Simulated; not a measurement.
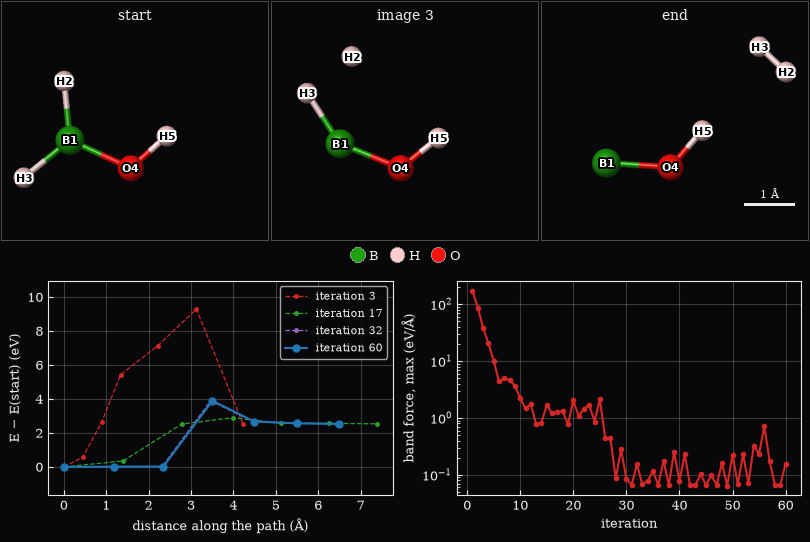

A search for the minimum-energy path of BH3O by the nudged elastic band. Images are numbered from 0 (start) to 6 (end). The plot follows the band through its iterations. The picture is a ball-and-stick view, seen face on.

These are results of RKS BLYP-D4/def2-TZVP, not measurements. Set-up: 5 movable images; climbing image; force threshold 0.03 eV/Å; iteration limit 60; starting path through a guess of the saddle point.

Did the band converge, and can the barrier be trusted?

The result isn't final. The band hadn't converged when the run stopped after 60 iterations. The largest component of the band force went from 170 to 0.16 eV/Å. The barrier read from it is provisional, though the highest image hardly moved in the last two iterations. The first iteration put the highest image at 49.51 eV. The highest point, image 3, lies 3.89 eV above the start and 1.36 eV above the end; the end is at +2.54 eV relative to the start.

Run time: the BLYP-D4/def2-TZVP path search behind this (5 atoms in its input) lasted 4.7 min of wall time on one thread of Arm Neoverse V1, with a peak memory of 0.1 GiB. The host was shared, so the time is rough. The program was a development build.
